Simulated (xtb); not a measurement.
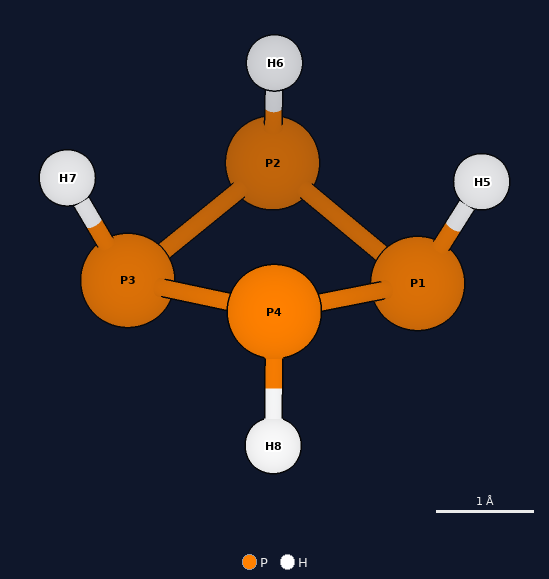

Fig. 1: The input geometry (ball-and-stick view, seen at a tilt; atoms are numbered from 1 in the order of the input). Bond lengths as drawn: H–P 1.40 Å and P–P 2.20 to 2.23 Å.

**Calculation of the molecule and its ions of P4H4**

System: P4H4 (cyclo-(PH)4).
Method: GFN1-xTB (xtb 6.7.1).

The geometry comes from this level: GFN2-xTB.

## The input (mol.sdf)
```

     RDKit          3D

  8  8  0  0  0  0  0  0  0  0999 V2000
   -0.4913   -0.8721   -1.2748 P   0  0  0  0  0  5  0  0  0  0  0  0
   -0.3791   -1.3531    0.9045 P   0  0  0  0  0  5  0  0  0  0  0  0
    1.3239    0.0922    0.9302 P   0  0  0  0  0  5  0  0  0  0  0  0
    0.4069    1.0844   -0.8092 P   0  0  0  0  0  5  0  0  0  0  0  0
   -1.8137   -0.4242   -1.2659 H   0  0  0  0  0  0  0  0  0  0  0  0
   -1.3401   -0.4051    1.2846 H   0  0  0  0  0  0  0  0  0  0  0  0
    0.7834    0.9612    1.8802 H   0  0  0  0  0  0  0  0  0  0  0  0
    1.5100    0.9166   -1.6496 H   0  0  0  0  0  0  0  0  0  0  0  0
  2  1  3  0
  3  2  1  0
  4  3  3  0
  4  1  1  0
  5  1  1  0
  6  2  1  0
  7  3  1  0
  8  4  1  0
M  END
$$$$
```

Launched with:
```bash
xtb mol.sdf --vipea --pop -c 0 > mol.out 2> xtb.err
```

## Output
```
* xtb version 6.7.1
   ID    Z sym.   atoms
    1   15 P      1-4
    2    1 H      5-8

           -------------------------------------------------
          |                Calculation Setup                |
           -------------------------------------------------

          program call               : xtb mol.sdf --vipea --pop -c 0
          coordinate file            : mol.sdf
          omp threads                :                     1

           -------------------------------------------------
          |                 G F N 1 - x T B                 |
           -------------------------------------------------

      * Hamiltonian:
        H0-scaling (s, p, d)           1.850000    2.250000    2.000000
        zeta-weighting                 0.000000
      * Dispersion:
        s8                             2.400000
        a1                             0.630000
        a2                             5.000000
        s9                             0.000000
      * Repulsion:
        kExp                           1.500000
        rExp                           1.000000
      * Coulomb:
        alpha                          2.000000
        third order                    atomic
        anisotropic                    false
      * Halogen bond correction:
        rad-scale                      1.300000
        damping                        0.440000

          ...................................................
          :                      SETUP                      :
          :.................................................:
          :  # basis functions                  48          :
          :  # atomic orbitals                  44          :
          :  # shells                           20          :
          :  # electrons                        24          :
          :  # halogen bonds                     0          :
          :  max. iterations                   250          :
          :  Hamiltonian                  GFN1-xTB          :
          :  restarted?                      false          :
          :  GBSA solvation                  false          :
          :  PC potential                    false          :
          :  electronic temp.          300.0000000     K    :
          :  accuracy                    1.0000000          :
          :  -> integral cutoff          0.2500000E+02      :
          :  -> integral neglect         0.1000000E-07      :
          :  -> SCF convergence          0.1000000E-05 Eh   :
          :  -> wf. convergence          0.2000000E-04 e    :
          :  Broyden damping             0.4000000          :
          :  net charge                          0          :
          :  unpaired electrons                  0          :
          ...................................................

 iter      E             dE          RMSdq      gap      omega  full diag
   1    -12.7421935 -0.127422E+02  0.227E+00    4.08       0.0  T
   2    -12.7568353 -0.146418E-01  0.125E+00    4.04       1.0  T
   3    -12.7440989  0.127364E-01  0.105E+00    4.00       1.0  T
   4    -12.7508085 -0.670959E-02  0.724E-01    4.05       1.0  T
   5    -12.7580035 -0.719506E-02  0.867E-02    4.00       1.0  T
   6    -12.7581986 -0.195116E-03  0.181E-02    4.03       1.9  T
   7    -12.7582046 -0.592552E-05  0.133E-03    4.02      26.6  T
   8    -12.7582046 -0.101307E-07  0.564E-04    4.02      62.7  T
   9    -12.7582046  0.544787E-08  0.512E-04    4.02      69.0  T
  10    -12.7582046 -0.610464E-08  0.389E-05    4.02     908.9  T
  11    -12.7582046 -0.168452E-10  0.582E-06    4.02    6078.4  T

   *** convergence criteria satisfied after 11 iterations ***

         #    Occupation            Energy/Eh            Energy/eV
      -------------------------------------------------------------
         1        2.0000           -0.7678892             -20.8953
       ...           ...                  ...                  ...
         6        2.0000           -0.4774010             -12.9907
         7        2.0000           -0.4643747             -12.6363
         8        2.0000           -0.4527246             -12.3193
         9        2.0000           -0.4457729             -12.1301
        10        2.0000           -0.3973665             -10.8129
        11        2.0000           -0.3856149             -10.4931
        12        2.0000           -0.3775057             -10.2725 (HOMO)
        13                         -0.2295926              -6.2475 (LUMO)
        14                         -0.2259024              -6.1471
        15                         -0.2211455              -6.0177
        16                         -0.1822035              -4.9580
        17                         -0.1783936              -4.8543
       ...                                ...                  ...
        44                          1.2411834              33.7743
      -------------------------------------------------------------
                  HL-Gap            0.1479132 Eh            4.0249 eV
             Fermi-level           -0.3035491 Eh           -8.2600 eV

 SCC (total)                   0 d,  0 h,  0 min,  0.017 sec
 SCC setup                      ...        0 min,  0.000 sec (  0.915%)
 Dispersion                     ...        0 min,  0.000 sec (  0.255%)
 classical contributions        ...        0 min,  0.000 sec (  0.114%)
 integral evaluation            ...        0 min,  0.004 sec ( 25.120%)
 iterations                     ...        0 min,  0.005 sec ( 29.235%)
 molecular gradient             ...        0 min,  0.007 sec ( 42.740%)
 printout                       ...        0 min,  0.000 sec (  1.514%)

         :::::::::::::::::::::::::::::::::::::::::::::::::::::
         ::                     SUMMARY                     ::
         :::::::::::::::::::::::::::::::::::::::::::::::::::::
         :: total energy             -12.704151913399 Eh    ::
         :: gradient norm              0.013697546811 Eh/a0 ::
         :: HOMO-LUMO gap              4.024921902744 eV    ::
         ::.................................................::
         :: SCC energy               -12.758204575275 Eh    ::
         :: -> electrostatic           0.000111853096 Eh    ::
         :: repulsion energy           0.058787331993 Eh    ::
         :: dispersion energy         -0.004734670116 Eh    ::
         :: halogen bond corr.         0.000000000000 Eh    ::
         :: add. restraining           0.000000000000 Eh    ::
         :: total charge              -0.000000000000 e     ::
         :::::::::::::::::::::::::::::::::::::::::::::::::::::

           -------------------------------------------------
          |        vertical delta SCC IP calculation        |
           -------------------------------------------------

 iter      E             dE          RMSdq      gap      omega  full diag
   1    -12.2271336 -0.122271E+02  0.162E+00    4.02       0.0  T
   2    -12.2373586 -0.102249E-01  0.121E+00    3.96       1.0  T
   3    -12.2180816  0.192770E-01  0.136E+00    3.73       1.0  T
   4    -12.2496731 -0.315915E-01  0.643E-01    3.95       1.0  T
   5    -12.2328126  0.168605E-01  0.105E+00    3.90       1.0  T
   6    -12.2541037 -0.212910E-01  0.101E-01    3.94       1.0  T
   7    -12.2542775 -0.173868E-03  0.279E-02    3.94       1.3  T
   8    -12.2542814 -0.392485E-05  0.231E-02    3.94       1.5  T
   9    -12.2542917 -0.102925E-04  0.518E-03    3.94       6.8  T
  10    -12.2542918 -0.557475E-07  0.737E-04    3.94      48.0  T
  11    -12.2542918 -0.756548E-08  0.252E-04    3.94     140.5  T
  12    -12.2542918 -0.103551E-08  0.715E-05    3.94     494.2  T
  13    -12.2542918 -0.819309E-10  0.750E-06    3.94    4715.4  T
     SCC iter.                  ...        0 min,  0.005 sec
     gradient                   ...        0 min,  0.009 sec
------------------------------------------------------------------------
empirical IP shift (eV):    4.8455
delta SCC IP (eV):    8.8667
------------------------------------------------------------------------
           -------------------------------------------------
          |        vertical delta SCC EA calculation        |
           -------------------------------------------------

 iter      E             dE          RMSdq      gap      omega  full diag
   1    -12.7705097 -0.127705E+02  0.278E+00    0.07       0.0  T
   2    -12.8522515 -0.817418E-01  0.173E+00    0.08       1.0  T
   3    -12.8170945  0.351571E-01  0.165E+00    0.16       1.0  T
   4    -12.7590467  0.580478E-01  0.198E+00    0.16       1.0  T
   5    -12.8076733 -0.486266E-01  0.152E+00    0.13       1.0  T
   6    -12.8573597 -0.496863E-01  0.227E-01    0.09       1.0  T
   7    -12.8576960 -0.336338E-03  0.183E-01    0.09       1.0  T
   8    -12.8575284  0.167602E-03  0.178E-01    0.09       1.0  T
   9    -12.8581485 -0.620119E-03  0.290E-02    0.09       1.2  T
  10    -12.8581640 -0.155116E-04  0.609E-03    0.09       5.8  T
  11    -12.8581647 -0.676347E-06  0.454E-03    0.09       7.8  T
  12    -12.8581652 -0.458642E-06  0.180E-03    0.09      19.7  T
  13    -12.8581653 -0.877606E-07  0.620E-05    0.09     570.3  T
  14    -12.8581653  0.418584E-09  0.118E-04    0.09     300.2  T
     SCC iter.                  ...        0 min,  0.007 sec
     gradient                   ...        0 min,  0.009 sec
------------------------------------------------------------------------
empirical EA shift (eV):    4.8455
delta SCC EA (eV):   -2.1254
------------------------------------------------------------------------
           -------------------------------------------------
          |                Property Printout                |
           -------------------------------------------------

    * Orbital Energies and Occupations

         #    Occupation            Energy/Eh            Energy/eV
      -------------------------------------------------------------
         1        2.0000           -0.5020016             -13.6602
         2        2.0000           -0.4597361             -12.5101
         3        2.0000           -0.4589182             -12.4878
         4        2.0000           -0.4088925             -11.1265
         5        2.0000           -0.2686912              -7.3115
         6        2.0000           -0.2407696              -6.5517
         7        2.0000           -0.2254861              -6.1358
         8        2.0000           -0.2080571              -5.6615
         9        2.0000           -0.1913080              -5.2058
        10        2.0000           -0.1459158              -3.9706
        11        2.0000           -0.1303145              -3.5460
        12        2.0000           -0.1237990              -3.3687
        13        0.8405            0.0289501               0.7878 (HOMO)
        14        0.1594            0.0321086               0.8737 (LUMO)
        15        0.0001            0.0389317               1.0594
        16                          0.0687522               1.8708
        17                          0.0803609               2.1867
        18                          0.1072340               2.9180
        19                          0.1103209               3.0020
        20                          0.1440456               3.9197
        21                          0.1636133               4.4521
        22                          0.1680339               4.5724
        23                          0.1859658               5.0604
        24                          0.2329665               6.3393
       ...                                ...                  ...
        44                          1.4971180              40.7387
      -------------------------------------------------------------
                  HL-Gap            0.0031585 Eh            0.0859 eV
             Fermi-level           -0.0084478 Eh           -0.2299 eV

  Mulliken/CM5 charges         n(s)   n(p)   n(d)
     1P    -0.14840 -0.23891   1.767  3.194  0.188
     2P    -0.16301 -0.25161   1.771  3.189  0.203
     3P    -0.14816 -0.23863   1.767  3.194  0.188
     4P    -0.12426 -0.21570   1.763  3.142  0.219
     5H    -0.10895 -0.01874   1.109  0.000  0.000
     6H    -0.08525  0.00484   1.085  0.000  0.000
     7H    -0.10895 -0.01876   1.109  0.000  0.000
     8H    -0.11302 -0.02249   1.113  0.000  0.000

Wiberg/Mayer (AO) data.
largest (>0.10) Wiberg bond orders for each atom

 ---------------------------------------------------------------------------
     #   Z sym  total        # sym  WBO       # sym  WBO       # sym  WBO
 ---------------------------------------------------------------------------
     1  15 P    3.277 --     4 P    1.122     2 P    1.043     5 H    0.980
     2  15 P    3.257 --     3 P    1.050     1 P    1.043     6 H    0.982
                             4 P    0.138
     3  15 P    3.278 --     4 P    1.117     2 P    1.050     7 H    0.980
     4  15 P    3.391 --     1 P    1.122     3 P    1.117     8 H    0.969
                             2 P    0.138
     5   1 H    1.038 --     1 P    0.980
     6   1 H    1.015 --     2 P    0.982
     7   1 H    1.038 --     3 P    0.980
     8   1 H    1.016 --     4 P    0.969
 ---------------------------------------------------------------------------

Topologies differ in bond orders
Writing corrected topology to xtbtopo.sdf

 dipole moment from electron density (au)
     X       Y       Z
  -0.4821   0.7093   0.0890  total (Debye):    2.192

           -------------------------------------------------
          | TOTAL ENERGY              -12.804112605433 Eh   |
          | GRADIENT NORM               0.064187352683 Eh/α |
          | HOMO-LUMO GAP               0.085946490910 eV   |
           -------------------------------------------------

------------------------------------------------------------------------
------------------------------------------------------------------------
 total:
 *  cpu-time:     0 d,  0 h,  0 min,  0.069 sec
 * ratio c/w:     1.000 speedup
 SCF:
 *  cpu-time:     0 d,  0 h,  0 min,  0.057 sec
 * ratio c/w:     1.000 speedup
```

## Standard error
```
normal termination of xtb
```

## Results in brief

```json
{"quantity": "outcome", "value": "converged"}
{"quantity": "electrons treated", "value": "24"}
{"quantity": "total energy", "value": "−12.704152 hartree"}
{"quantity": "dispersion energy", "value": "−0.004735 hartree"}
{"quantity": "basis functions", "value": "48"}
{"quantity": "hardware", "value": "1 thread of Intel Xeon (Sapphire Rapids), 256 GiB of memory available, shared host"}
{"quantity": "peak memory", "value": "0.076 GiB"}
```
